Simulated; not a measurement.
**Molecular dynamics, with input and output: Si₂H₆ (part 1 of 2)**

System: Si₂H₆.
Method: RKS revPBE-D4/def2-SVPD.

It belongs to a series of runs on one base structure; here: dynamics from the start. Figures and captions count atoms from 1; the log counts them from 0 in places.

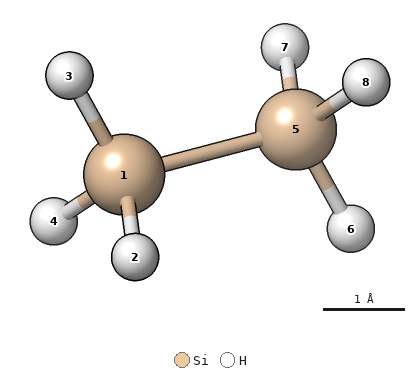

**Figure 1.** The input geometry (ball-and-stick view, seen at a tilt; atoms are numbered from 1 in the order of the input). Bond lengths as drawn: H–Si 1.50 Å and Si–Si 2.36 Å.

Input
```yaml
crystal:
  periodic: [false, false, false]
  atoms:
    - { symbol: Si, position_ang: [0.032529, 0.055982, 0.023092] }
    - { symbol: H, position_ang: [0.582295, -0.185163, 1.402882] }
    - { symbol: H, position_ang: [1.172255, 0.411914, -0.892633] }
    - { symbol: H, position_ang: [-0.918254, 1.220796, 0.081677] }
    - { symbol: Si, position_ang: [-1.078163, -1.868053, -0.76238] }
    - { symbol: H, position_ang: [-2.214231, -2.227084, 0.156685] }
    - { symbol: H, position_ang: [-1.633035, -1.625508, -2.139867] }
    - { symbol: H, position_ang: [-0.125896, -3.031385, -0.826157] }
basis:
  gaussian: { orbitals: def2-SVPD }
hamiltonian:
  xc: revpbe
  dispersion: d4
md:
  timestep: 1.0
  n_steps: 100
  ensemble: nve
  temperature: 200.0
  initial_velocities: maxwell_boltzmann
  seed: 222355
```

Run on 2 threads of Intel Xeon @ 2.50GHz (Skylake/Cascade Lake), 12 GiB of memory available, shared host.

Launched with:
```bash
dft run input.yaml --threads 2 --pin off --max-ram 3072MiB --backend cpu --events-out ev --progress --plain --runs-dir out
```

What the program printed
```
Engine: dft, x86_64-unknown-linux-gnu
Functional definition: revPBE
  parameter kappa = 1.245
  parameter beta = 0.06672455060314922
  exchange = pbe_x(kappa = kappa, mu = beta*pi^2/3)
  correlation = pbe_c(beta = beta)
840 factors; their error is unknown
mean field evaluation 1: about -15843.4934 eV, gradient 1.4e1 eV
mean field evaluation 2: about -15844.2126 eV, gradient 5.4e0 eV
mean field evaluation 4: about -15844.3537 eV, gradient 1.8e-1 eV
mean field evaluation 8: about -15844.3369 eV, gradient 6.0e-3 eV
mean field -15844.33689030 eV, -582.2686410413 hartree, gradient 3.6e-5 eV, S^2 0.000000; 0 other end points of the search recorded, 0 dependent functions left out
the calculation of the forces begins
reference -15844.33694448 eV, -582.2686430322 hartree; 17, 17 occupied and 79, 79 virtual orbitals, 840 factors
md step     0: t =     0.00 fs  T =   200.0 K  F+E_penalty+E_count = -15844.70875169 eV  E_kin = 0.155112 eV  conserved = -15844.55363969 eV  (20 SCF iters)
these checks for a lower state are left out or cut short: starts, cluster_reference, orbital_swaps, neighbouring_geometries, increment
840 factors; their error is unknown
mean field evaluation 16: about -15844.3238 eV, gradient 1.5e-5 eV
mean field -15844.32378044 eV, -582.2681592630 hartree, gradient 2.8e-6 eV, S^2 0.000000; 0 other end points of the search recorded, 0 dependent functions left out
the calculation of the forces begins
reference -15844.32383446 eV, -582.2681612481 hartree; 17, 17 occupied and 79, 79 virtual orbitals, 840 factors
md step     1: t =     1.00 fs  T =   183.7 K  F+E_penalty+E_count = -15844.69585865 eV  E_kin = 0.142460 eV  conserved = -15844.55339900 eV  (25 SCF iters, 3 dispersion substeps)
[... from here on the SCF iterations and repeated set-up lines of each step are left out, up to the last step ...]
md step     2: t =     2.00 fs  T =   143.4 K  F+E_penalty+E_count = -15844.66336135 eV  E_kin = 0.111227 eV  conserved = -15844.55213432 eV  (25 SCF iters, 3 dispersion substeps)
md step     3: t =     3.00 fs  T =   103.7 K  F+E_penalty+E_count = -15844.63117393 eV  E_kin = 0.080413 eV  conserved = -15844.55076060 eV  (25 SCF iters, 3 dispersion substeps)
md step     4: t =     4.00 fs  T =    89.3 K  F+E_penalty+E_count = -15844.61987325 eV  E_kin = 0.069254 eV  conserved = -15844.55061914 eV  (25 SCF iters, 3 dispersion substeps)
md step     5: t =     5.00 fs  T =   102.9 K  F+E_penalty+E_count = -15844.63163276 eV  E_kin = 0.079838 eV  conserved = -15844.55179448 eV  (25 SCF iters, 3 dispersion substeps)
md step     6: t =     6.00 fs  T =   123.8 K  F+E_penalty+E_count = -15844.64902243 eV  E_kin = 0.096009 eV  conserved = -15844.55301370 eV  (25 SCF iters, 3 dispersion substeps)
md step     7: t =     7.00 fs  T =   128.5 K  F+E_penalty+E_count = -15844.65298620 eV  E_kin = 0.099683 eV  conserved = -15844.55330354 eV  (24 SCF iters, 3 dispersion substeps)
md step     8: t =     8.00 fs  T =   109.6 K  F+E_penalty+E_count = -15844.63772918 eV  E_kin = 0.084997 eV  conserved = -15844.55273182 eV  (25 SCF iters, 3 dispersion substeps)
md step     9: t =     9.00 fs  T =    76.1 K  F+E_penalty+E_count = -15844.61087121 eV  E_kin = 0.059028 eV  conserved = -15844.55184332 eV  (25 SCF iters, 3 dispersion substeps)
md step    10: t =    10.00 fs  T =    44.5 K  F+E_penalty+E_count = -15844.58562537 eV  E_kin = 0.034529 eV  conserved = -15844.55109605 eV  (26 SCF iters, 3 dispersion substeps)
md step    11: t =    11.00 fs  T =    29.4 K  F+E_penalty+E_count = -15844.57350533 eV  E_kin = 0.022773 eV  conserved = -15844.55073247 eV  (26 SCF iters, 3 dispersion substeps)
md step    12: t =    12.00 fs  T =    37.8 K  F+E_penalty+E_count = -15844.58017982 eV  E_kin = 0.029332 eV  conserved = -15844.55084770 eV  (26 SCF iters, 3 dispersion substeps)
md step    13: t =    13.00 fs  T =    67.5 K  F+E_penalty+E_count = -15844.60382020 eV  E_kin = 0.052387 eV  conserved = -15844.55143273 eV  (26 SCF iters, 3 dispersion substeps)
md step    14: t =    14.00 fs  T =   107.0 K  F+E_penalty+E_count = -15844.63530111 eV  E_kin = 0.082960 eV  conserved = -15844.55234160 eV  (26 SCF iters, 3 dispersion substeps)
md step    15: t =    15.00 fs  T =   138.6 K  F+E_penalty+E_count = -15844.66074528 eV  E_kin = 0.107530 eV  conserved = -15844.55321556 eV  (24 SCF iters, 3 dispersion substeps)
md step    16: t =    16.00 fs  T =   146.9 K  F+E_penalty+E_count = -15844.66743710 eV  E_kin = 0.113949 eV  conserved = -15844.55348859 eV  (23 SCF iters, 3 dispersion substeps)
md step    17: t =    17.00 fs  T =   128.6 K  F+E_penalty+E_count = -15844.65246194 eV  E_kin = 0.099733 eV  conserved = -15844.55272924 eV  (25 SCF iters, 3 dispersion substeps)
md step    18: t =    18.00 fs  T =    99.3 K  F+E_penalty+E_count = -15844.62837052 eV  E_kin = 0.077040 eV  conserved = -15844.55133069 eV  (25 SCF iters, 3 dispersion substeps)
md step    19: t =    19.00 fs  T =    84.8 K  F+E_penalty+E_count = -15844.61634969 eV  E_kin = 0.065764 eV  conserved = -15844.55058535 eV  (26 SCF iters, 3 dispersion substeps)
md step    20: t =    20.00 fs  T =    98.1 K  F+E_penalty+E_count = -15844.62740053 eV  E_kin = 0.076116 eV  conserved = -15844.55128430 eV  (25 SCF iters, 3 dispersion substeps)
md step    21: t =    21.00 fs  T =   127.2 K  F+E_penalty+E_count = -15844.65126820 eV  E_kin = 0.098624 eV  conserved = -15844.55264446 eV  (24 SCF iters, 3 dispersion substeps)
md step    22: t =    22.00 fs  T =   146.9 K  F+E_penalty+E_count = -15844.66732429 eV  E_kin = 0.113922 eV  conserved = -15844.55340249 eV  (24 SCF iters, 3 dispersion substeps)
md step    23: t =    23.00 fs  T =   141.6 K  F+E_penalty+E_count = -15844.66298552 eV  E_kin = 0.109808 eV  conserved = -15844.55317758 eV  (24 SCF iters, 3 dispersion substeps)
md step    24: t =    24.00 fs  T =   113.5 K  F+E_penalty+E_count = -15844.64037597 eV  E_kin = 0.088001 eV  conserved = -15844.55237505 eV  (25 SCF iters, 3 dispersion substeps)
md step    25: t =    25.00 fs  T =    76.8 K  F+E_penalty+E_count = -15844.61106453 eV  E_kin = 0.059547 eV  conserved = -15844.55151750 eV  (25 SCF iters, 3 dispersion substeps)
md step    26: t =    26.00 fs  T =    47.9 K  F+E_penalty+E_count = -15844.58811330 eV  E_kin = 0.037182 eV  conserved = -15844.55093170 eV  (25 SCF iters, 3 dispersion substeps)
md step    27: t =    27.00 fs  T =    38.5 K  F+E_penalty+E_count = -15844.58063330 eV  E_kin = 0.029864 eV  conserved = -15844.55076907 eV  (26 SCF iters, 3 dispersion substeps)
md step    28: t =    28.00 fs  T =    51.7 K  F+E_penalty+E_count = -15844.59116824 eV  E_kin = 0.040098 eV  conserved = -15844.55107061 eV  (26 SCF iters, 3 dispersion substeps)
md step    29: t =    29.00 fs  T =    81.5 K  F+E_penalty+E_count = -15844.61500048 eV  E_kin = 0.063224 eV  conserved = -15844.55177673 eV  (26 SCF iters, 3 dispersion substeps)
md step    30: t =    30.00 fs  T =   114.2 K  F+E_penalty+E_count = -15844.64123343 eV  E_kin = 0.088564 eV  conserved = -15844.55266961 eV  (25 SCF iters, 3 dispersion substeps)
md step    31: t =    31.00 fs  T =   133.1 K  F+E_penalty+E_count = -15844.65653105 eV  E_kin = 0.103224 eV  conserved = -15844.55330735 eV  (24 SCF iters, 3 dispersion substeps)
md step    32: t =    32.00 fs  T =   127.7 K  F+E_penalty+E_count = -15844.65219208 eV  E_kin = 0.099056 eV  conserved = -15844.55313598 eV  (24 SCF iters, 3 dispersion substeps)
md step    33: t =    33.00 fs  T =   103.4 K  F+E_penalty+E_count = -15844.63218684 eV  E_kin = 0.080175 eV  conserved = -15844.55201198 eV  (25 SCF iters, 3 dispersion substeps)
md step    34: t =    34.00 fs  T =    81.8 K  F+E_penalty+E_count = -15844.61422314 eV  E_kin = 0.063440 eV  conserved = -15844.55078352 eV  (25 SCF iters, 3 dispersion substeps)
md step    35: t =    35.00 fs  T =    85.0 K  F+E_penalty+E_count = -15844.61662681 eV  E_kin = 0.065908 eV  conserved = -15844.55071876 eV  (23 SCF iters, 3 dispersion substeps)
md step    36: t =    36.00 fs  T =   114.0 K  F+E_penalty+E_count = -15844.64031152 eV  E_kin = 0.088392 eV  conserved = -15844.55191918 eV  (25 SCF iters, 3 dispersion substeps)
md step    37: t =    37.00 fs  T =   147.3 K  F+E_penalty+E_count = -15844.66737742 eV  E_kin = 0.114202 eV  conserved = -15844.55317591 eV  (24 SCF iters, 3 dispersion substeps)
md step    38: t =    38.00 fs  T =   160.8 K  F+E_penalty+E_count = -15844.67821125 eV  E_kin = 0.124689 eV  conserved = -15844.55352237 eV  (24 SCF iters, 3 dispersion substeps)
md step    39: t =    39.00 fs  T =   146.0 K  F+E_penalty+E_count = -15844.66620168 eV  E_kin = 0.113212 eV  conserved = -15844.55299010 eV  (24 SCF iters, 3 dispersion substeps)
md step    40: t =    40.00 fs  T =   111.2 K  F+E_penalty+E_count = -15844.63837027 eV  E_kin = 0.086267 eV  conserved = -15844.55210331 eV  (25 SCF iters, 3 dispersion substeps)
md step    41: t =    41.00 fs  T =    73.0 K  F+E_penalty+E_count = -15844.60791604 eV  E_kin = 0.056600 eV  conserved = -15844.55131563 eV  (26 SCF iters, 3 dispersion substeps)
md step    42: t =    42.00 fs  T =    46.6 K  F+E_penalty+E_count = -15844.58699011 eV  E_kin = 0.036113 eV  conserved = -15844.55087709 eV  (26 SCF iters, 3 dispersion substeps)
md step    43: t =    43.00 fs  T =    40.7 K  F+E_penalty+E_count = -15844.58244647 eV  E_kin = 0.031555 eV  conserved = -15844.55089193 eV  (26 SCF iters, 3 dispersion substeps)
md step    44: t =    44.00 fs  T =    55.0 K  F+E_penalty+E_count = -15844.59405550 eV  E_kin = 0.042695 eV  conserved = -15844.55136095 eV  (26 SCF iters, 3 dispersion substeps)
md step    45: t =    45.00 fs  T =    80.4 K  F+E_penalty+E_count = -15844.61452990 eV  E_kin = 0.062373 eV  conserved = -15844.55215712 eV  (25 SCF iters, 3 dispersion substeps)
md step    46: t =    46.00 fs  T =   101.6 K  F+E_penalty+E_count = -15844.63176091 eV  E_kin = 0.078811 eV  conserved = -15844.55295035 eV  (25 SCF iters, 3 dispersion substeps)
md step    47: t =    47.00 fs  T =   104.6 K  F+E_penalty+E_count = -15844.63429412 eV  E_kin = 0.081096 eV  conserved = -15844.55319822 eV  (25 SCF iters, 3 dispersion substeps)
md step    48: t =    48.00 fs  T =    86.6 K  F+E_penalty+E_count = -15844.61961297 eV  E_kin = 0.067147 eV  conserved = -15844.55246601 eV  (25 SCF iters, 3 dispersion substeps)
md step    49: t =    49.00 fs  T =    62.9 K  F+E_penalty+E_count = -15844.59986696 eV  E_kin = 0.048757 eV  conserved = -15844.55110952 eV  (25 SCF iters, 3 dispersion substeps)
md step    50: t =    50.00 fs  T =    58.3 K  F+E_penalty+E_count = -15844.59557579 eV  E_kin = 0.045178 eV  conserved = -15844.55039771 eV  (26 SCF iters, 3 dispersion substeps)
md step    51: t =    51.00 fs  T =    85.1 K  F+E_penalty+E_count = -15844.61712944 eV  E_kin = 0.065972 eV  conserved = -15844.55115703 eV  (25 SCF iters, 3 dispersion substeps)
md step    52: t =    52.00 fs  T =   129.8 K  F+E_penalty+E_count = -15844.65330782 eV  E_kin = 0.100678 eV  conserved = -15844.55262995 eV  (24 SCF iters, 3 dispersion substeps)
md step    53: t =    53.00 fs  T =   165.5 K  F+E_penalty+E_count = -15844.68184671 eV  E_kin = 0.128331 eV  conserved = -15844.55351536 eV  (24 SCF iters, 3 dispersion substeps)
md step    54: t =    54.00 fs  T =   174.0 K  F+E_penalty+E_count = -15844.68833640 eV  E_kin = 0.134951 eV  conserved = -15844.55338501 eV  (23 SCF iters, 3 dispersion substeps)
md step    55: t =    55.00 fs  T =   155.9 K  F+E_penalty+E_count = -15844.67353765 eV  E_kin = 0.120905 eV  conserved = -15844.55263250 eV  (25 SCF iters, 3 dispersion substeps)
md step    56: t =    56.00 fs  T =   124.4 K  F+E_penalty+E_count = -15844.64830599 eV  E_kin = 0.096513 eV  conserved = -15844.55179287 eV  (25 SCF iters, 3 dispersion substeps)
md step    57: t =    57.00 fs  T =    95.8 K  F+E_penalty+E_count = -15844.62547360 eV  E_kin = 0.074269 eV  conserved = -15844.55120495 eV  (25 SCF iters, 3 dispersion substeps)
md step    58: t =    58.00 fs  T =    81.5 K  F+E_penalty+E_count = -15844.61421826 eV  E_kin = 0.063194 eV  conserved = -15844.55102406 eV  (26 SCF iters, 3 dispersion substeps)
md step    59: t =    59.00 fs  T =    85.2 K  F+E_penalty+E_count = -15844.61737679 eV  E_kin = 0.066085 eV  conserved = -15844.55129178 eV  (26 SCF iters, 3 dispersion substeps)
md step    60: t =    60.00 fs  T =   101.6 K  F+E_penalty+E_count = -15844.63075012 eV  E_kin = 0.078799 eV  conserved = -15844.55195073 eV  (26 SCF iters, 3 dispersion substeps)
md step    61: t =    61.00 fs  T =   117.8 K  F+E_penalty+E_count = -15844.64416242 eV  E_kin = 0.091376 eV  conserved = -15844.55278649 eV  (24 SCF iters, 3 dispersion substeps)
md step    62: t =    62.00 fs  T =   118.4 K  F+E_penalty+E_count = -15844.64515444 eV  E_kin = 0.091799 eV  conserved = -15844.55335547 eV  (24 SCF iters, 3 dispersion substeps)
md step    63: t =    63.00 fs  T =    94.2 K  F+E_penalty+E_count = -15844.62611333 eV  E_kin = 0.073024 eV  conserved = -15844.55308958 eV  (24 SCF iters, 3 dispersion substeps)
md step    64: t =    64.00 fs  T =    52.5 K  F+E_penalty+E_count = -15844.59253736 eV  E_kin = 0.040702 eV  conserved = -15844.55183560 eV  (25 SCF iters, 3 dispersion substeps)
md step    65: t =    65.00 fs  T =    17.7 K  F+E_penalty+E_count = -15844.56419014 eV  E_kin = 0.013711 eV  conserved = -15844.55047919 eV  (25 SCF iters, 3 dispersion substeps)
md step    66: t =    66.00 fs  T =    14.2 K  F+E_penalty+E_count = -15844.56136507 eV  E_kin = 0.011001 eV  conserved = -15844.55036412 eV  (26 SCF iters, 3 dispersion substeps)
md step    67: t =    67.00 fs  T =    44.0 K  F+E_penalty+E_count = -15844.58575831 eV  E_kin = 0.034145 eV  conserved = -15844.55161295 eV  (26 SCF iters, 3 dispersion substeps)
md step    68: t =    68.00 fs  T =    84.8 K  F+E_penalty+E_count = -15844.61875224 eV  E_kin = 0.065793 eV  conserved = -15844.55295951 eV  (24 SCF iters, 3 dispersion substeps)
md step    69: t =    69.00 fs  T =   110.8 K  F+E_penalty+E_count = -15844.63932237 eV  E_kin = 0.085937 eV  conserved = -15844.55338519 eV  (24 SCF iters, 3 dispersion substeps)
md step    70: t =    70.00 fs  T =   111.7 K  F+E_penalty+E_count = -15844.63955294 eV  E_kin = 0.086634 eV  conserved = -15844.55291915 eV  (25 SCF iters, 3 dispersion substeps)
md step    71: t =    71.00 fs  T =    94.5 K  F+E_penalty+E_count = -15844.62537941 eV  E_kin = 0.073279 eV  conserved = -15844.55210023 eV  (25 SCF iters, 3 dispersion substeps)
md step    72: t =    72.00 fs  T =    74.2 K  F+E_penalty+E_count = -15844.60890808 eV  E_kin = 0.057516 eV  conserved = -15844.55139206 eV  (26 SCF iters, 3 dispersion substeps)
md step    73: t =    73.00 fs  T =    64.5 K  F+E_penalty+E_count = -15844.60104179 eV  E_kin = 0.050003 eV  conserved = -15844.55103877 eV  (24 SCF iters, 3 dispersion substeps)
md step    74: t =    74.00 fs  T =    72.4 K  F+E_penalty+E_count = -15844.60730842 eV  E_kin = 0.056180 eV  conserved = -15844.55112805 eV  (26 SCF iters, 3 dispersion substeps)
md step    75: t =    75.00 fs  T =    96.3 K  F+E_penalty+E_count = -15844.62630064 eV  E_kin = 0.074652 eV  conserved = -15844.55164912 eV  (26 SCF iters, 3 dispersion substeps)
md step    76: t =    76.00 fs  T =   125.6 K  F+E_penalty+E_count = -15844.64989655 eV  E_kin = 0.097426 eV  conserved = -15844.55247051 eV  (24 SCF iters, 3 dispersion substeps)
md step    77: t =    77.00 fs  T =   144.8 K  F+E_penalty+E_count = -15844.66557769 eV  E_kin = 0.112317 eV  conserved = -15844.55326098 eV  (24 SCF iters, 3 dispersion substeps)
md step    78: t =    78.00 fs  T =   139.9 K  F+E_penalty+E_count = -15844.66193850 eV  E_kin = 0.108469 eV  conserved = -15844.55346978 eV  (25 SCF iters, 3 dispersion substeps)
md step    79: t =    79.00 fs  T =   108.9 K  F+E_penalty+E_count = -15844.63708149 eV  E_kin = 0.084425 eV  conserved = -15844.55265645 eV  (25 SCF iters, 3 dispersion substeps)
md step    80: t =    80.00 fs  T =    68.7 K  F+E_penalty+E_count = -15844.60443770 eV  E_kin = 0.053250 eV  conserved = -15844.55118782 eV  (25 SCF iters, 3 dispersion substeps)
md step    81: t =    81.00 fs  T =    46.3 K  F+E_penalty+E_count = -15844.58629655 eV  E_kin = 0.035935 eV  conserved = -15844.55036131 eV  (26 SCF iters, 3 dispersion substeps)
md step    82: t =    82.00 fs  T =    56.6 K  F+E_penalty+E_count = -15844.59488045 eV  E_kin = 0.043864 eV  conserved = -15844.55101604 eV  (26 SCF iters, 3 dispersion substeps)
md step    83: t =    83.00 fs  T =    88.0 K  F+E_penalty+E_count = -15844.62061525 eV  E_kin = 0.068223 eV  conserved = -15844.55239229 eV  (25 SCF iters, 3 dispersion substeps)
md step    84: t =    84.00 fs  T =   115.3 K  F+E_penalty+E_count = -15844.64265718 eV  E_kin = 0.089453 eV  conserved = -15844.55320434 eV  (24 SCF iters, 3 dispersion substeps)
md step    85: t =    85.00 fs  T =   121.9 K  F+E_penalty+E_count = -15844.64759139 eV  E_kin = 0.094540 eV  conserved = -15844.55305130 eV  (24 SCF iters, 3 dispersion substeps)
md step    86: t =    86.00 fs  T =   108.4 K  F+E_penalty+E_count = -15844.63642018 eV  E_kin = 0.084086 eV  conserved = -15844.55233411 eV  (25 SCF iters, 3 dispersion substeps)
md step    87: t =    87.00 fs  T =    87.4 K  F+E_penalty+E_count = -15844.61937636 eV  E_kin = 0.067800 eV  conserved = -15844.55157653 eV  (25 SCF iters, 3 dispersion substeps)
md step    88: t =    88.00 fs  T =    73.3 K  F+E_penalty+E_count = -15844.60797091 eV  E_kin = 0.056876 eV  conserved = -15844.55109485 eV  (26 SCF iters, 3 dispersion substeps)
md step    89: t =    89.00 fs  T =    75.7 K  F+E_penalty+E_count = -15844.60969394 eV  E_kin = 0.058671 eV  conserved = -15844.55102255 eV  (26 SCF iters, 3 dispersion substeps)
md step    90: t =    90.00 fs  T =    95.8 K  F+E_penalty+E_count = -15844.62568029 eV  E_kin = 0.074299 eV  conserved = -15844.55138143 eV  (26 SCF iters, 3 dispersion substeps)
md step    91: t =    91.00 fs  T =   126.6 K  F+E_penalty+E_count = -15844.65031493 eV  E_kin = 0.098214 eV  conserved = -15844.55210121 eV  (26 SCF iters, 3 dispersion substeps)
md step    92: t =    92.00 fs  T =   154.1 K  F+E_penalty+E_count = -15844.67250685 eV  E_kin = 0.119550 eV  conserved = -15844.55295636 eV  (24 SCF iters, 3 dispersion substeps)
md step    93: t =    93.00 fs  T =   162.5 K  F+E_penalty+E_count = -15844.67954074 eV  E_kin = 0.126041 eV  conserved = -15844.55349927 eV  (23 SCF iters, 3 dispersion substeps)
md step    94: t =    94.00 fs  T =   143.1 K  F+E_penalty+E_count = -15844.66418739 eV  E_kin = 0.110992 eV  conserved = -15844.55319581 eV  (24 SCF iters, 3 dispersion substeps)
md step    95: t =    95.00 fs  T =   103.7 K  F+E_penalty+E_count = -15844.63238118 eV  E_kin = 0.080410 eV  conserved = -15844.55197125 eV  (25 SCF iters, 3 dispersion substeps)
md step    96: t =    96.00 fs  T =    67.7 K  F+E_penalty+E_count = -15844.60326998 eV  E_kin = 0.052535 eV  conserved = -15844.55073452 eV  (26 SCF iters, 3 dispersion substeps)
md step    97: t =    97.00 fs  T =    57.6 K  F+E_penalty+E_count = -15844.59533941 eV  E_kin = 0.044651 eV  conserved = -15844.55068814 eV  (26 SCF iters, 3 dispersion substeps)
md step    98: t =    98.00 fs  T =    74.2 K  F+E_penalty+E_count = -15844.60934942 eV  E_kin = 0.057539 eV  conserved = -15844.55181078 eV  (25 SCF iters, 3 dispersion substeps)
md step    99: t =    99.00 fs  T =    97.6 K  F+E_penalty+E_count = -15844.62857394 eV  E_kin = 0.075661 eV  conserved = -15844.55291316 eV  (24 SCF iters, 3 dispersion substeps)
these checks for a lower state are left out or cut short: starts, cluster_reference, orbital_swaps, neighbouring_geometries, increment
840 factors; their error is unknown
mean field -15844.26523671 eV, -582.2660078202 hartree, gradient 2.8e-6 eV, S^2 0.000000; 0 other end points of the search recorded, 0 dependent functions left out
the calculation of the forces begins
reference -15844.26529122 eV, -582.2660098234 hartree; 17, 17 occupied and 79, 79 virtual orbitals, 840 factors
840 factors; their error is unknown
mean field evaluation 800: about -15844.2811 eV, gradient 4.5e-2 eV
mean field -15844.26523671 eV, -582.2660078202 hartree, gradient 2.8e-6 eV, S^2 0.000000; 1 other end points of the search recorded, 0 dependent functions left out
the calculation of the forces begins
reference -15844.26529122 eV, -582.2660098234 hartree; 17, 17 occupied and 79, 79 virtual orbitals, 840 factors
md step   100: t =   100.00 fs  T =   106.4 K  F+E_penalty+E_count = -15844.63567793 eV  E_kin = 0.082529 eV  conserved = -15844.55314851 eV  (23 SCF iters, 3 dispersion substeps)
```

Time and hardware: the revPBE-D4/def2-SVPD dynamics run behind this (8 atoms in its input) took 2.6 min of wall time on 2 threads of Intel Xeon Platinum 8259CL (Skylake/Cascade Lake). The machine was shared with other jobs. The program was a development build.
